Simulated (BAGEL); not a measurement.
# SiF2 (SMILES F[Si]F) at HF/STO-3G (density fitting with qzvpp-jkfit)

Aim: the vertical ionisation energy of SiF2 at HF/STO-3G (density fitting with qzvpp-jkfit), from 2 runs. 

Program for the calculation: BAGEL 1.2.2.

**1. The system as given**

SiF2 has 3 atoms, charge 0, and is taken as a singlet. As SMILES, `F[Si]F`. The shape is that of a GFN2-xTB optimisation.

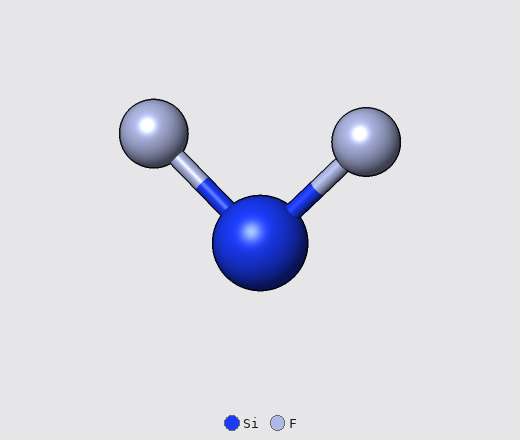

The structure, seen from a chosen angle (silicon blue, fluorine light blue).

**2. A single-point energy at HF/STO-3G (density fitting with qzvpp-jkfit)**

Contents of input.json:

```json
{ "bagel" : [

{
  "title" : "molecule",
  "basis" : "sto-3g",
  "df_basis" : "qzvpp-jkfit",
  "angstrom" : true,
  "geometry" : [
    { "atom" : "Si", "xyz" : [    0.004220,   -0.007680,   -0.744810 ] },
    { "atom" : "F", "xyz" : [    1.165930,   -0.017340,    0.380560 ] },
    { "atom" : "F", "xyz" : [   -1.170150,    0.025020,    0.364240 ] }
  ]
},
{
  "title" : "hf"
},
{
  "title" : "print",
  "file" : "orbitals.molden",
  "orbitals" : true
}

]}
```

Launch:

```bash
$ BAGEL_NUM_THREADS=1 BAGEL input.json > input.out
```

The program printed:

```text
* using 1 threads per process

  ===============================================================
  ===============================================================

  *** Geometry ***

  { "atom" : "Si", "xyz" : [      0.007975,     -0.014513,     -1.407487 ] },
  { "atom" : "F", "xyz" : [      2.203288,     -0.032768,      0.719154 ] },
  { "atom" : "F", "xyz" : [     -2.211263,      0.047281,      0.688314 ] },

  Number of auxiliary basis functions:      282

  Since a DF basis is specified, we compute 2- and 3-index integrals:
    o Being stored without compression. Storage requirement is 0.001 GB

  Number of basis functions:       19
  Number of electrons      :       32

    * METHOD: MOLECULE                             0.04

  *** RHF ***

  === Nuclear Repulsion ===
   100.8382291270

      * DIIS with orbital gradients will be used.

  === RHF iteration (sto-3g) ===
      0       -481.59542236          0.02457593           0.00
      1       -481.68164154          0.00711445           0.00
      2       -481.68696159          0.00103977           0.00
      3       -481.68731424          0.00027934           0.00
      4       -481.68733638          0.00006405           0.00
      5       -481.68733719          0.00001093           0.00
      6       -481.68733721          0.00000137           0.00
      7       -481.68733721          0.00000034           0.00
      8       -481.68733721          0.00000013           0.00
      9       -481.68733721          0.00000002           0.00
     10       -481.68733721          0.00000000           0.00
    * SCF iteration converged.

    * Permanent dipole moment:
           (   -0.001074,     0.005407,     0.527768) a.u.

    * METHOD: HF                                   0.05

    * METHOD: PRINT                                0.00

  ===============================================================
```

Wall time 0.22 s (1 thread of Arm Neoverse V2, shared host).

**3. The doublet cation at the same level**

Contents of hf.json:

```json
{ "bagel": [

{
  "title": "molecule",
  "basis": "sto-3g",
  "df_basis": "qzvpp-jkfit",
  "angstrom": true,
  "geometry": [
    { "atom": "Si", "xyz": [    0.004220,   -0.007680,   -0.744810 ] },
    { "atom": "F", "xyz": [    1.165930,   -0.017340,    0.380560 ] },
    { "atom": "F", "xyz": [   -1.170150,    0.025020,    0.364240 ] }
  ]
},
{
  "title": "uhf",
  "charge": 1,
  "nopen": 1
},
{
  "title": "print",
  "file": "orbitals.molden",
  "orbitals": true
}

]}
```

Launch:

```bash
$ BAGEL_NUM_THREADS=1 BAGEL hf.json > hf.out
```

The program printed:

```text
* using 1 threads per process

  ===============================================================
  ===============================================================

  *** Geometry ***

  { "atom" : "Si", "xyz" : [      0.007975,     -0.014513,     -1.407487 ] },
  { "atom" : "F", "xyz" : [      2.203288,     -0.032768,      0.719154 ] },
  { "atom" : "F", "xyz" : [     -2.211263,      0.047281,      0.688314 ] },

  Number of auxiliary basis functions:      282

  Since a DF basis is specified, we compute 2- and 3-index integrals:
    o Being stored without compression. Storage requirement is 0.001 GB

  Number of basis functions:       19
  Number of electrons      :       32

    * METHOD: MOLECULE                             0.04

  *** Open-shell HF ***

  === Nuclear Repulsion ===
   100.8382291270

      * DIIS with orbital gradients will be used.

  === UHF iteration (sto-3g) ===
      0       -481.29000442          0.05755960           0.00
      1       -481.40707611          0.03069566           0.01
      2       -481.42988353          0.01105250           0.00
      3       -481.43431481          0.00198046           0.00
      4       -481.43526265          0.00094821           0.00
      5       -481.43554677          0.00057139           0.00
      6       -481.43571630          0.00028983           0.00
      7       -481.43575600          0.00009510           0.00
      8       -481.43575854          0.00004306           0.01
      9       -481.43575930          0.00001277           0.00
     10       -481.43575941          0.00000753           0.00
     11       -481.43575944          0.00000472           0.00
     12       -481.43575945          0.00000386           0.01
     13       -481.43575946          0.00000258           0.01
     14       -481.43575946          0.00000120           0.00
     15       -481.43575946          0.00000070           0.00
     16       -481.43575946          0.00000051           0.00
     17       -481.43575946          0.00000028           0.00
     18       -481.43575946          0.00000017           0.00
     19       -481.43575946          0.00000010           0.00
     20       -481.43575946          0.00000004           0.00
     21       -481.43575946          0.00000002           0.00
     22       -481.43575946          0.00000001           0.00
     23       -481.43575946          0.00000001           0.00
    * SCF iteration converged.

    * S^2 (UHF) is 0.7915

    * Permanent dipole moment:
           (   -0.009896,     0.015674,     1.517764) a.u.

    * METHOD: UHF                                  0.14

    * METHOD: PRINT                                0.00

  ===============================================================
```

It took 0.3 s on 1 thread of Arm Neoverse V2, shared host.

**4. Summary of results**

Level: HF/STO-3G (density fitting with qzvpp-jkfit).

| quantity | value |
| --- | --- |
| singlet SiF2: total energy | -481.68734 Eh |
| singlet SiF2: dipole moment | 1.34 D |
| singlet SiF2: HOMO energy | -7.18 eV |
| singlet SiF2: LUMO energy | 6.68 eV |
| singlet SiF2: HOMO–LUMO gap | 13.86 eV |
| doublet cation: total energy | -481.43576 Eh |
| doublet cation: ⟨S²⟩ | 0.791 |
| vertical ionisation energy (to the doublet cation) | 6.846 eV |

In words: The vertical ionisation energy comes to 6.85 eV (661 kJ/mol). −ε(HOMO) before ionisation, 7.18 eV, is 0.34 eV above this ionisation energy. In a minimal basis such a difference can be off by several eV, whatever the method.
